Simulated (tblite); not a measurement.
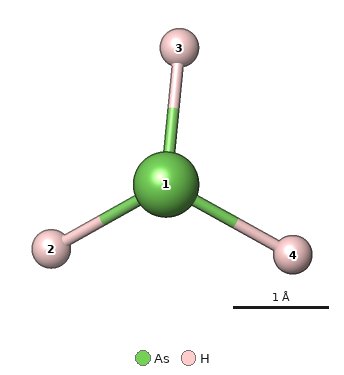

Figure 1. The input geometry (ball-and-stick view, seen at an oblique angle; atoms are numbered from 1 in the order of the input). Bond lengths as drawn: As–H 1.54 to 1.56 Å.

Geometry relaxation, with input and output: AsH3

The run: geometry relaxation of AsH3 (arsine), SMILES [AsH3]. Method and program: GFN2-xTB geometry optimisation, gas phase (tblite 0.8.0).

Input file
```
{"job": {"kind": "relax", "xc": "GFN2-xTB", "basis": "xTB"}, "charge": 0, "multiplicity": 1}
As     0.025000    -0.024800     0.382000
H     -0.906300    -1.161600    -0.154500
H     -0.567200     1.329000    -0.121000
H      1.469000    -0.133100    -0.152200
```

The first line tells a small driver script what to run in tblite; the rest is the geometry in Å.

Machine: 1 CPU thread, shared host.

Launched with:
```bash
OMP_NUM_THREADS=1 python <driver script> task.json out
```

Output
```
step      E/eV     max force
  0    -104.67084    2.653
  1    -104.83991    2.152
  2    -105.35403    1.204
  3    -105.42487    1.114
  4    -105.56657    0.778
  5    -105.58240    0.148
  6    -105.58385    0.076
  7    -105.58404    0.051
  8    -105.58428    0.045
  9    -105.58438    0.053
 10    -105.58455    0.044
 11    -105.58461    0.019
 12    -105.58462    0.003
```

Trajectory as extended XYZ (Å, eV, eV/Å), 13 frames, from step=0 to step=12
```
4
Properties=species:S:1:pos:R:3:forces:R:3 step=0 energy=-104.67084
As    0.0250   -0.0248    0.3820   -0.2390   0.1270   2.6390
H    -0.9063   -1.1616   -0.1545    0.7480   0.8260  -0.8790
H    -0.5672    1.3290   -0.1210    0.4410  -0.9790  -0.7890
H     1.4690   -0.1331   -0.1522   -0.9500   0.0270  -0.9710
4
Properties=species:S:1:pos:R:3:forces:R:3 step=1 energy=-104.83991
As    0.0216   -0.0230    0.4197   -0.1580   0.0930   2.1440
H    -0.8956   -1.1498   -0.1670    0.7540   0.8440  -0.7160
H    -0.5609    1.3150   -0.1323    0.4290  -0.9690  -0.6510
H     1.4554   -0.1327   -0.1661   -1.0250   0.0330  -0.7770
4
Properties=species:S:1:pos:R:3:forces:R:3 step=2 energy=-105.35403
As    0.0066   -0.0143    0.6190    0.1070  -0.0230  -0.7490
H    -0.8266   -1.0726   -0.2335    0.7050   0.8290   0.2460
H    -0.5215    1.2262   -0.1927    0.3520  -0.8540   0.1950
H     1.3619   -0.1297   -0.2384   -1.1630   0.0480   0.3090
4
Properties=species:S:1:pos:R:3:forces:R:3 step=3 energy=-105.42487
As    0.0051   -0.0128    0.6469    0.1330  -0.0440  -1.0610
H    -0.8023   -1.0449   -0.2429    0.6080   0.7120   0.3510
H    -0.5084    1.1957   -0.2016    0.2870  -0.7060   0.2830
H     1.3261   -0.1284   -0.2480   -1.0280   0.0390   0.4270
4
Properties=species:S:1:pos:R:3:forces:R:3 step=4 energy=-105.56657
As    0.0055   -0.0110    0.6740    0.1610  -0.0900  -0.7560
H    -0.7323   -0.9645   -0.2522    0.1460   0.1310   0.2470
H    -0.4718    1.1097   -0.2120    0.0010  -0.0260   0.1690
H     1.2191   -0.1246   -0.2555   -0.3070  -0.0150   0.3400
4
Properties=species:S:1:pos:R:3:forces:R:3 step=5 energy=-105.58240
As    0.0089   -0.0127    0.6524    0.0910  -0.0520  -0.0900
H    -0.7258   -0.9574   -0.2451    0.0130  -0.0440   0.0240
H    -0.4698    1.1043   -0.2067   -0.0620   0.1340  -0.0100
H     1.2071   -0.1246   -0.2464   -0.0410  -0.0380   0.0760
4
Properties=species:S:1:pos:R:3:forces:R:3 step=6 energy=-105.58385
As    0.0108   -0.0139    0.6440    0.0380  -0.0160   0.0170
H    -0.7306   -0.9639   -0.2424    0.0380  -0.0140  -0.0110
H    -0.4735    1.1127   -0.2046   -0.0320   0.0670  -0.0180
H     1.2138   -0.1254   -0.2428   -0.0450  -0.0370   0.0130
4
Properties=species:S:1:pos:R:3:forces:R:3 step=7 energy=-105.58404
As    0.0116   -0.0142    0.6436    0.0130   0.0020   0.0190
H    -0.7303   -0.9644   -0.2423    0.0380  -0.0120  -0.0120
H    -0.4742    1.1142   -0.2047   -0.0210   0.0460  -0.0070
H     1.2134   -0.1261   -0.2423   -0.0300  -0.0360  -0.0010
4
Properties=species:S:1:pos:R:3:forces:R:3 step=8 energy=-105.58428
As    0.0128   -0.0144    0.6442   -0.0310   0.0320   0.0030
H    -0.7281   -0.9649   -0.2428    0.0330  -0.0080  -0.0050
H    -0.4754    1.1168   -0.2052   -0.0020   0.0070   0.0200
H     1.2112   -0.1279   -0.2419    0.0010  -0.0310  -0.0180
4
Properties=species:S:1:pos:R:3:forces:R:3 step=9 energy=-105.58438
As    0.0128   -0.0140    0.6447   -0.0380   0.0360  -0.0060
H    -0.7265   -0.9650   -0.2432    0.0260  -0.0070  -0.0010
H    -0.4759    1.1178   -0.2052    0.0030  -0.0040   0.0250
H     1.2101   -0.1292   -0.2421    0.0090  -0.0250  -0.0180
4
Properties=species:S:1:pos:R:3:forces:R:3 step=10 energy=-105.58455
As    0.0120   -0.0125    0.6453   -0.0310   0.0260  -0.0160
H    -0.7229   -0.9656   -0.2438    0.0100  -0.0030   0.0040
H    -0.4769    1.1199   -0.2045    0.0070  -0.0130   0.0220
H     1.2082   -0.1323   -0.2428    0.0140  -0.0100  -0.0110
4
Properties=species:S:1:pos:R:3:forces:R:3 step=11 energy=-105.58461
As    0.0112   -0.0113    0.6450   -0.0130   0.0100  -0.0100
H    -0.7213   -0.9661   -0.2439    0.0010  -0.0010   0.0030
H    -0.4773    1.1208   -0.2037    0.0040  -0.0080   0.0100
H     1.2079   -0.1338   -0.2431    0.0080  -0.0010  -0.0040
4
Properties=species:S:1:pos:R:3:forces:R:3 step=12 energy=-105.58462
As    0.0107   -0.0110    0.6446   -0.0020   0.0010  -0.0020
H    -0.7213   -0.9663   -0.2438   -0.0010   0.0000   0.0010
H    -0.4773    1.1209   -0.2033    0.0010  -0.0020   0.0010
H     1.2083   -0.1341   -0.2432    0.0010   0.0010   0.0000
```

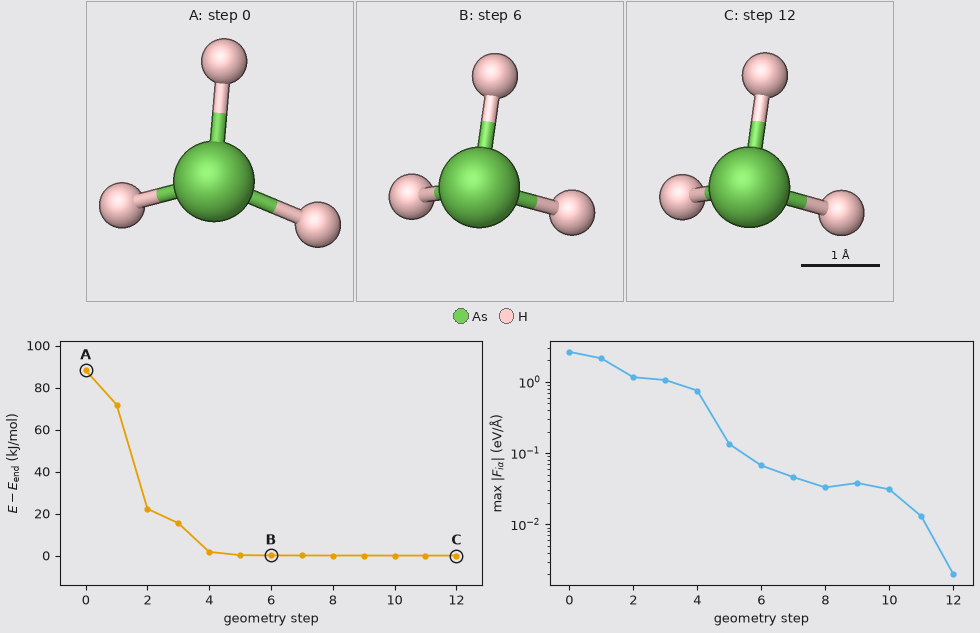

Figure 2. Frames of the relaxation (ball-and-stick view, seen at a tilt) above the curves, on which the letters mark them (steps are counted from 0).

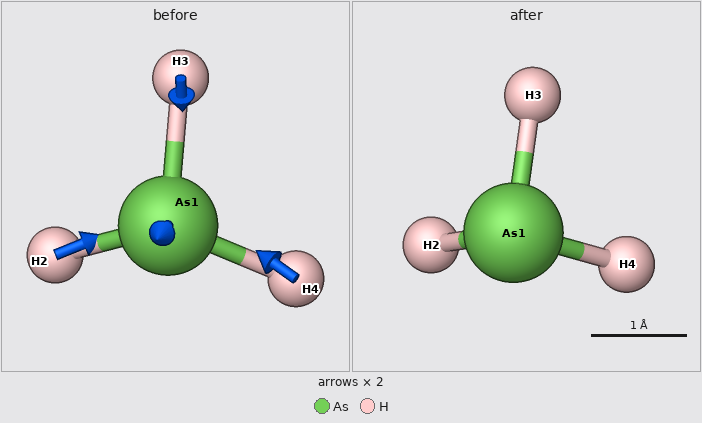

Figure 3. Before (left) and after (right) the relaxation, at one scale (ball-and-stick view, seen at a tilt). The blue arrows give the displacements, magnified 2 times. The atom that moves furthest after the best rigid fit is H2 (0.28 Å). By element the largest moves are H 0.28 Å, As 0.26 Å. Among the contacts that change: As1–H2 1.564 → 1.496 Å, As1–H4 1.543 → 1.496 Å. Among the angles that change: H2–As1–H4 112.8° → 89.2°, H3–As1–H4 107.7° → 89.3°, H2–As1–H3 107.1° → 89.3°. After 12 geometry steps the energy has fallen by 88.2 kJ/mol. Largest force component: 2.6 eV/Å at the start, 0.002 eV/Å at the end. (Atoms are counted from 1 in the order of the input.)

Summary

```json
{"quantity": "outcome", "value": "converged"}
{"quantity": "total energy", "value": "−105.5846 eV"}
{"quantity": "peak memory", "value": "0.19 GiB"}
```

Run time: the GFN2-xTB geometry optimisation behind this (4 atoms in its input) took 0.02 s (wall time) on one thread of Arm Neoverse V2. The machine was shared with other jobs.
